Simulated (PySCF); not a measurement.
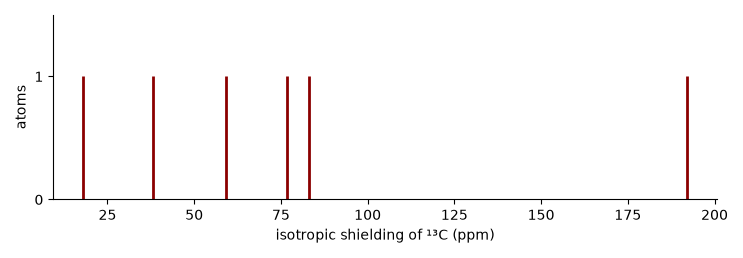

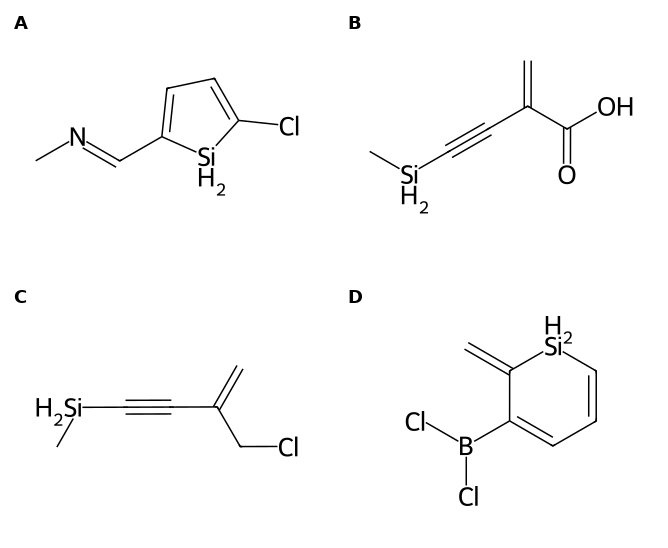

The sticks are computed shieldings of one of the molecules, for one fixed geometry (GFN2-xTB) with near-equal lines merged to their mean. Low shielding means a high chemical shift. Method: GIAO PBE0/pcSseg-1 NMR shielding, non-relativistic, gas phase (PySCF 2.14.0).

Question: Which molecule gives this pattern?

Answer: B, `C=C(C#C[SiH2]C)C(=O)O`. Its 6 C atoms give lines at 18.0, 38.2, 59.2, 76.9, 83.0, 192.0 ppm.

The geometry is semi-empirical. Around B, Si such bond lengths and angles can be off by a tenth of an ångström or more and by several degrees, and values that hang on the shape move with them.

Timing: 4 timed runs behind this (PBE0/pcSseg-1 NMR shielding; inputs of 17 atoms) took 27 to 82 s of wall time each, on one thread of Arm Neoverse V1 or Arm Neoverse V2. The hosts were shared with other jobs.
